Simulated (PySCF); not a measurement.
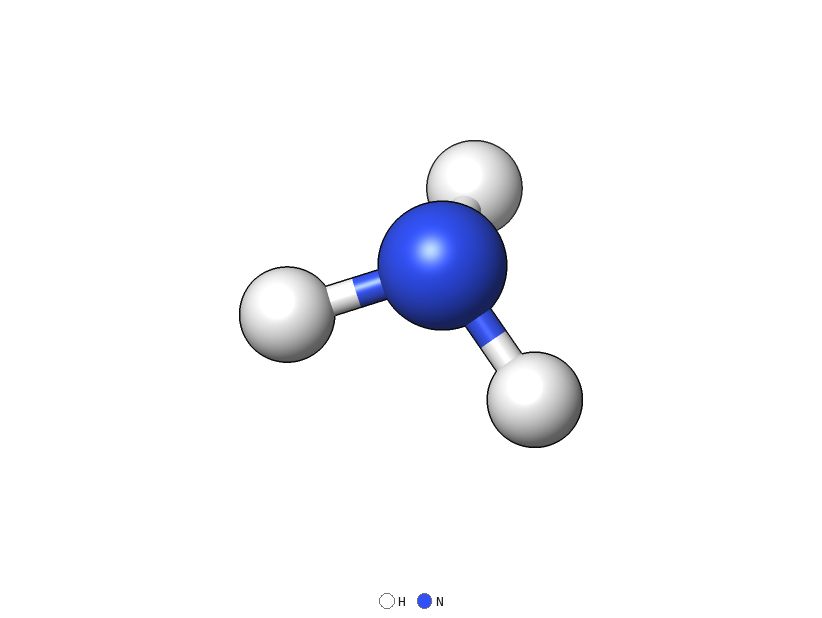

Computed geometry: PBE0-D4/def2-TZVP optimisation. No frequency run is at hand to confirm it as a minimum. Properties computed with RHF-CCSD(T), frozen core/def2-TZVPP, density fitting (PySCF 2.14.0).

Predict the main results.

The species is NH₃.
- T1 diagnostic: 0.006

Run time: a run of the CCSD(T)/def2-TZVPP calculation behind this (4 atoms in its input) needed 4.5 s on 4 threads of Arm Neoverse V1. The host was shared, so the time is rough.
